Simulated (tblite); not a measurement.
Geometry relaxation, with input and output: C₂H₆AlClF₂S

- system: C₂H₆AlClF₂S, SMILES C[S+](C)[Al-]([F])([F])[Cl]
- method: GFN2-xTB geometry optimisation, gas phase (tblite 0.8.0)

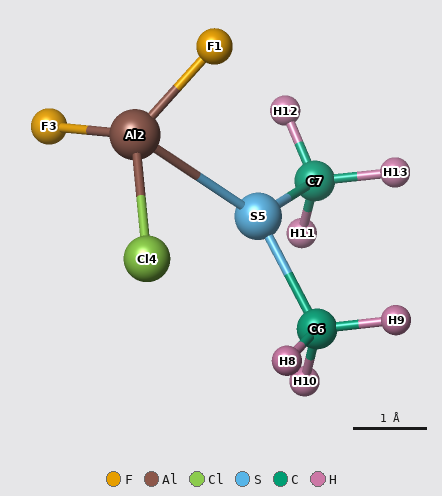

Figure 1. The structure as given in the input (ball-and-stick view, seen at a tilt; atoms are numbered from 1 in the order of the input). Sticks mark near contacts.

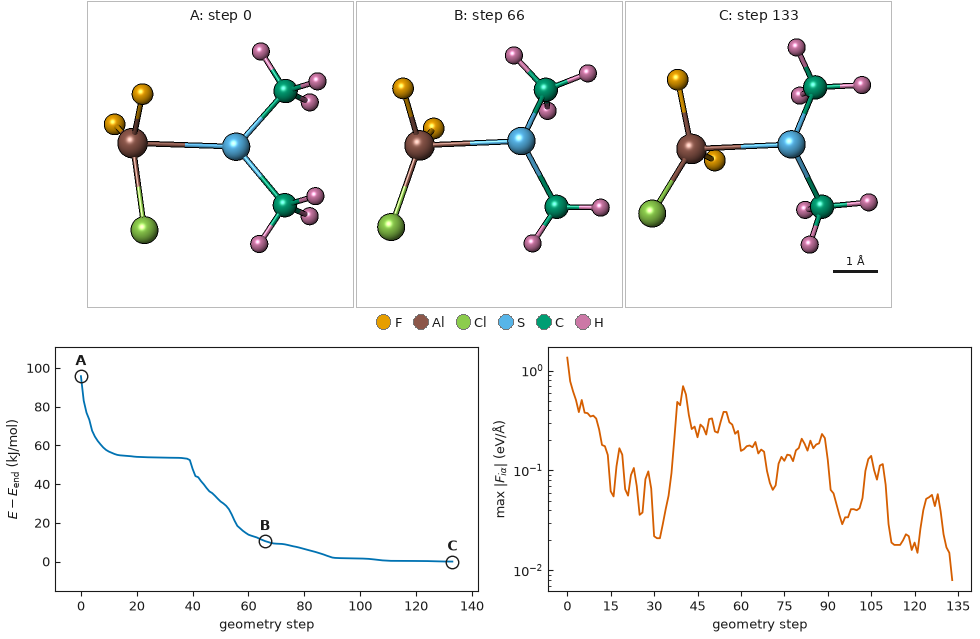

Figure 2. Frames of the relaxation (ball-and-stick view, seen at a tilt) above the curves, on which the letters mark them (steps are counted from 0).

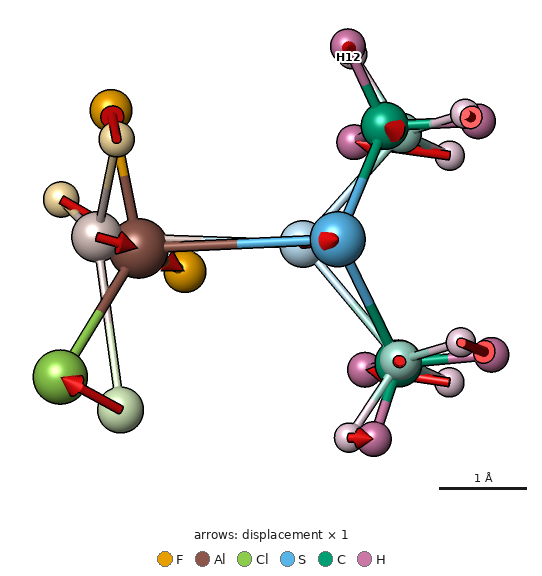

Figure 3. Start (faint) and end (solid) with the displacements as red arrows, at true length (ball-and-stick view, seen at a tilt). The two geometries are laid on each other by the best rigid fit. F3 moves most after the best rigid fit: 1.68 Å. By element the largest moves are F 1.68 Å, H 1.15 Å, S 1.08 Å, Cl 0.91 Å, Al 0.52 Å, C 0.42 Å. Among the contacts that change: Al2–S5 2.404 → 2.508 Å, Al2–Cl4 2.083 → 2.030 Å, Al2–F3 1.619 → 1.665 Å, C7–H13 1.122 → 1.086 Å. Among the angles that change: Al2–S5–C7 129.2° → 94.2°, Al2–S5–C6 130.2° → 98.5°, Cl4–Al2–S5 81.4° → 104.6°. The energy falls by 95.8 kJ/mol in 133 geometry steps. Largest force component: 1.3 eV/Å at the start, 0.008 eV/Å at the end. (Atoms are counted from 1 in the order of the input.)

The input that produced these results follows, with the program's output.

**Input**
```
{"job": {"kind": "relax", "xc": "GFN2-xTB", "basis": "xTB"}, "charge": 0, "multiplicity": 1}
F     -0.883700    -1.448700    -0.194100
Al    -0.098800     0.006400    -0.282500
F     -0.848900     1.327800    -0.842300
Cl     1.877800     0.136900     0.360300
S     -0.501400     0.196300     2.080300
C      0.649200     0.308800     3.438600
C     -2.057600     0.293600     2.959400
H      1.683500     0.284800     3.025800
H      0.552200    -0.543100     4.139300
H      0.534900     1.254400     4.002100
H     -2.160800     1.234400     3.510100
H     -2.872900     0.223000     2.226400
H     -2.177900    -0.551500     3.687700
```

The first line tells a small driver script what to run in tblite; the rest is the geometry in Å.

Run as:
```bash
OMP_NUM_THREADS=1 python <driver script> task.json out
```

**The program's output**
```
step      E/eV     max force
  0    -704.48574    1.670
  1    -704.61705    0.799
  2    -704.68135    0.732
  3    -704.71887    0.687
  4    -704.77767    0.517
  5    -704.80927    0.550
  6    -704.83225    0.393
  7    -704.85081    0.467
  8    -704.86769    0.481
  9    -704.88076    0.405
 10    -704.88962    0.333
 11    -704.89613    0.268
 12    -704.90236    0.194
 13    -704.90724    0.183
 14    -704.90974    0.148
 15    -704.91084    0.080
 16    -704.91173    0.072
 17    -704.91293    0.115
 18    -704.91466    0.171
 19    -704.91655    0.145
 20    -704.91784    0.071
 21    -704.91851    0.060
 22    -704.91904    0.098
 23    -704.91965    0.111
 24    -704.92018    0.072
 25    -704.92054    0.043
 26    -704.92084    0.043
 27    -704.92126    0.084
 28    -704.92181    0.098
 29    -704.92226    0.067
 30    -704.92245    0.028
 31    -704.92253    0.025
 32    -704.92261    0.032
 33    -704.92272    0.039
 34    -704.92289    0.051
 35    -704.92318    0.063
 36    -704.92387    0.121
 37    -704.92585    0.322
 38    -704.92766    0.619
 39    -704.93508    0.589
 40    -704.98281    0.765
 41    -705.02090    0.581
 42    -705.02696    0.488
 43    -705.04784    0.302
 44    -705.06519    0.312
 45    -705.08510    0.303
 46    -705.10267    0.301
 47    -705.11204    0.286
 48    -705.12638    0.255
 49    -705.14214    0.339
 50    -705.15684    0.345
 51    -705.16727    0.292
 52    -705.18000    0.315
 53    -705.19841    0.361
 54    -705.22660    0.447
 55    -705.25952    0.439
 56    -705.28737    0.385
 57    -705.30059    0.367
 58    -705.31401    0.321
 59    -705.32488    0.259
 60    -705.33468    0.220
 61    -705.34013    0.184
 62    -705.34484    0.221
 63    -705.34962    0.216
 64    -705.35707    0.193
 65    -705.36353    0.243
 66    -705.36936    0.191
 67    -705.37412    0.182
 68    -705.37852    0.176
 69    -705.38169    0.117
 70    -705.38289    0.082
 71    -705.38349    0.068
 72    -705.38428    0.093
 73    -705.38642    0.119
 74    -705.38960    0.142
 75    -705.39341    0.154
 76    -705.39675    0.158
 77    -705.39962    0.147
 78    -705.40315    0.161
 79    -705.40734    0.176
 80    -705.41179    0.181
 81    -705.41533    0.225
 82    -705.41919    0.201
 83    -705.42280    0.172
 84    -705.42728    0.223
 85    -705.43160    0.230
 86    -705.43648    0.235
 87    -705.44138    0.231
 88    -705.44703    0.242
 89    -705.45185    0.235
 90    -705.45704    0.140
 91    -705.45906    0.072
 92    -705.45991    0.074
 93    -705.46035    0.050
 94    -705.46060    0.042
 95    -705.46088    0.038
 96    -705.46108    0.037
 97    -705.46143    0.039
 98    -705.46174    0.041
 99    -705.46205    0.045
100    -705.46234    0.044
101    -705.46269    0.046
102    -705.46325    0.059
103    -705.46418    0.111
104    -705.46553    0.135
105    -705.46719    0.154
106    -705.46895    0.115
107    -705.47064    0.097
108    -705.47232    0.113
109    -705.47329    0.123
110    -705.47443    0.073
111    -705.47479    0.035
112    -705.47493    0.023
113    -705.47502    0.020
114    -705.47509    0.022
115    -705.47515    0.021
116    -705.47521    0.022
117    -705.47528    0.024
118    -705.47534    0.022
119    -705.47540    0.018
120    -705.47545    0.021
121    -705.47550    0.019
122    -705.47559    0.028
123    -705.47574    0.040
124    -705.47603    0.053
125    -705.47651    0.061
126    -705.47712    0.060
127    -705.47769    0.050
128    -705.47799    0.062
129    -705.47818    0.041
130    -705.47833    0.024
131    -705.47855    0.024
132    -705.47858    0.016
133    -705.47862    0.009
```

**Trajectory as extended XYZ (Å, eV, eV/Å), 8 of the 134 frames kept, from step=0 to step=133**
```
13
Properties=species:S:1:pos:R:3:forces:R:3 step=0 energy=-704.48574
F    -0.8837   -1.4487   -0.1941   -0.0150  -0.0230  -0.6300
Al   -0.0988    0.0064   -0.2825    1.1040  -0.5570   1.0530
F    -0.8489    1.3278   -0.8423   -0.3980   0.4870  -0.5190
Cl    1.8778    0.1369    0.3603   -0.1450  -0.1300  -0.9100
S    -0.5014    0.1963    2.0803   -0.4990   0.0380   0.5600
C     0.6492    0.3088    3.4386    1.3480   0.1720   0.9700
C    -2.0576    0.2936    2.9594   -1.1570  -0.4740   0.8450
H     1.6835    0.2848    3.0258   -0.8200   0.0140   0.1960
H     0.5522   -0.5431    4.1393   -0.1500   0.4030  -0.4820
H     0.5349    1.2544    4.0021   -0.0910  -0.4520  -0.3650
H    -2.1608    1.2344    3.5101    0.1590  -0.1400  -0.2010
H    -2.8729    0.2230    2.2264    0.3970   0.0270   0.1660
H    -2.1779   -0.5515    3.6877    0.2660   0.6370  -0.6820
13
Properties=species:S:1:pos:R:3:forces:R:3 step=19 energy=-704.91655
F    -0.8096   -1.4405   -0.4445    0.0120   0.0120  -0.0110
Al    0.0109   -0.0182   -0.2524   -0.0360   0.0140  -0.0050
F    -0.8410    1.2834   -0.8135    0.0020  -0.0270   0.0530
Cl    2.0241    0.0580   -0.0442    0.0250  -0.0140  -0.0190
S    -0.5514    0.2052    2.1825   -0.0190   0.0050   0.1440
C     0.6672    0.3307    3.5341   -0.0320  -0.0070  -0.0570
C    -2.1549    0.3014    3.0517    0.0600   0.0020  -0.0720
H     1.6393    0.2982    3.0558    0.0400   0.0130  -0.0170
H     0.5601   -0.5164    4.2053   -0.0620   0.0410  -0.0060
H     0.5414    1.2730    4.0591   -0.0430  -0.0390  -0.0080
H    -2.2346    1.2559    3.5656    0.0290  -0.0830  -0.0010
H    -2.9088    0.2295    2.2755   -0.0180   0.0130  -0.0070
H    -2.2476   -0.5370    3.7364    0.0420   0.0680   0.0060
13
Properties=species:S:1:pos:R:3:forces:R:3 step=38 energy=-704.92766
F    -0.8346   -1.4026   -0.5621    0.0120  -0.0370   0.0670
Al   -0.0067   -0.0046   -0.2574   -0.2370   0.1520  -0.1330
F    -0.9404    1.3013   -0.6601    0.0560   0.0320   0.0000
Cl    2.0064    0.0235   -0.1564    0.2020   0.0150  -0.0100
S    -0.4712    0.0204    2.1750   -0.2510  -0.2890   0.4860
C     0.6548    0.3387    3.5961   -0.2750   0.0660  -0.2980
C    -2.0884    0.2900    2.9986    0.0610   0.0010  -0.0090
H     1.6615    0.3061    3.1936   -0.0170   0.1050   0.0460
H     0.5179   -0.4676    4.3162   -0.0220   0.2350  -0.0250
H     0.4061    1.3232    4.0016    0.2020  -0.3200   0.0050
H    -2.0856    1.2705    3.4677   -0.0050  -0.0810   0.0010
H    -2.8930    0.2296    2.2748    0.1820   0.0470  -0.2340
H    -2.2318   -0.5056    3.7236    0.0910   0.0730   0.1020
13
Properties=species:S:1:pos:R:3:forces:R:3 step=57 energy=-705.30059
F    -0.9533   -1.2492   -0.3657   -0.0930  -0.1140  -0.1740
Al   -0.0696    0.0744    0.0797   -0.1330   0.2120  -0.0260
F    -0.9831    1.4705    0.1079    0.0970  -0.1420   0.1360
Cl    1.9201    0.2275   -0.3027   -0.0320  -0.0410   0.1370
S    -0.4707   -0.6880    2.4458    0.2050   0.1400   0.2700
C     0.6420    0.2769    3.5258   -0.0700   0.1060   0.0480
C    -2.0253    0.1912    2.8042    0.1380  -0.1550   0.0300
H     1.6547    0.1837    3.1538    0.0260   0.0460  -0.1030
H     0.6023   -0.1051    4.5391   -0.0930  -0.1600   0.0620
H     0.3152    1.3144    3.5298    0.1910  -0.0250  -0.1240
H    -1.7838    1.2411    2.9660   -0.2880  -0.1240  -0.1860
H    -2.6606    0.0280    1.9395   -0.0630   0.2130  -0.0020
H    -2.4927   -0.2423    3.6879    0.1150   0.0450  -0.0660
13
Properties=species:S:1:pos:R:3:forces:R:3 step=76 energy=-705.39675
F    -1.0654   -1.0698   -0.4897   -0.0650  -0.0460   0.0020
Al   -0.1354    0.1107    0.2005   -0.0340   0.0990  -0.0670
F    -0.9987    1.5206    0.4161    0.1440  -0.0580   0.0190
Cl    1.8770    0.1527   -0.0652    0.0480   0.0210   0.0180
S    -0.4375   -0.7442    2.5288   -0.0300  -0.1320  -0.0820
C     0.6912    0.3063    3.4894    0.0360   0.0310   0.0090
C    -2.0238    0.1144    2.7413    0.0420  -0.0040  -0.0090
H     1.6998    0.0943    3.1509    0.0230  -0.0420  -0.0300
H     0.6025    0.0564    4.5415   -0.0670   0.0170   0.0310
H     0.4667    1.3518    3.3168   -0.0270   0.0890  -0.0170
H    -1.8455    1.1833    2.7272   -0.0840   0.0620   0.0690
H    -2.6421   -0.1513    1.8865   -0.0130  -0.0460   0.0540
H    -2.4936   -0.2022    3.6671    0.0260   0.0080   0.0030
13
Properties=species:S:1:pos:R:3:forces:R:3 step=95 energy=-705.46088
F    -1.1457   -0.7222   -0.6090   -0.0180   0.0090   0.0190
Al   -0.0396    0.1856    0.2216   -0.0060   0.0040   0.0070
F    -0.6141    1.6840    0.6641    0.0050  -0.0050  -0.0070
Cl    1.9655   -0.0698   -0.0008    0.0010  -0.0060  -0.0200
S    -0.4596   -0.7997    2.4897    0.0260   0.0000   0.0060
C     0.6328    0.3644    3.3575   -0.0010  -0.0270  -0.0120
C    -2.0666   -0.0178    2.8154    0.0010   0.0050  -0.0020
H     1.6473    0.0043    3.2186    0.0140   0.0080   0.0190
H     0.3818    0.3711    4.4139   -0.0240  -0.0110  -0.0100
H     0.5321    1.3563    2.9259    0.0120   0.0290   0.0220
H    -1.9996    1.0525    2.6509   -0.0030   0.0110  -0.0180
H    -2.7831   -0.4500    2.1245   -0.0040  -0.0220  -0.0120
H    -2.3560   -0.2359    3.8389   -0.0020   0.0060   0.0080
13
Properties=species:S:1:pos:R:3:forces:R:3 step=114 energy=-705.47509
F    -1.3332   -0.5665   -0.4681    0.0020   0.0090   0.0020
Al   -0.0523    0.2298    0.2173   -0.0090   0.0030   0.0030
F    -0.4596    1.7618    0.7272    0.0100  -0.0070   0.0000
Cl    1.8828   -0.1721   -0.2476   -0.0010  -0.0110   0.0030
S    -0.3798   -0.7902    2.4853    0.0080  -0.0060   0.0000
C     0.6262    0.3867    3.4372    0.0050  -0.0010   0.0010
C    -2.0278   -0.0732    2.7408   -0.0060  -0.0110  -0.0010
H     1.6441    0.0089    3.4320   -0.0090   0.0120  -0.0030
H     0.2481    0.4183    4.4552    0.0120   0.0010  -0.0180
H     0.5940    1.3718    2.9801   -0.0080   0.0050   0.0150
H    -2.0502    0.9574    2.3989   -0.0020  -0.0070   0.0060
H    -2.7224   -0.6692    2.1565    0.0010   0.0090   0.0010
H    -2.2746   -0.1403    3.7963   -0.0040   0.0020  -0.0080
13
Properties=species:S:1:pos:R:3:forces:R:3 step=133 energy=-705.47862
F    -1.3990   -0.4735   -0.4156    0.0000  -0.0030  -0.0030
Al   -0.0401    0.2277    0.2227    0.0030   0.0040   0.0000
F    -0.3377    1.7771    0.7543    0.0050  -0.0050  -0.0010
Cl    1.8403   -0.3111   -0.3213   -0.0070   0.0040   0.0030
S    -0.3539   -0.7852    2.4951    0.0010   0.0010  -0.0010
C     0.6120    0.4157    3.4586    0.0000   0.0070  -0.0030
C    -2.0187   -0.0973    2.7186    0.0020   0.0000   0.0010
H     1.6548    0.1242    3.3814   -0.0060  -0.0050  -0.0040
H     0.2892    0.3655    4.4942    0.0010   0.0010   0.0000
H     0.4776    1.4168    3.0597   -0.0010   0.0000   0.0080
H    -2.0503    0.9334    2.3766    0.0060  -0.0020  -0.0070
H    -2.6915   -0.7023    2.1188   -0.0040  -0.0010   0.0020
H    -2.2874   -0.1679    3.7682    0.0000  -0.0010   0.0050
```

**Results in brief**

| quantity | value |
| --- | --- |
| outcome | converged |
| total energy | −705.4786 eV |
| hardware | 1 CPU thread, shared host |
| wall time | 1.8 s |
| peak memory | 0.48 GiB |

Hardware used: one thread of Arm Neoverse V1. The machine was shared with other jobs.
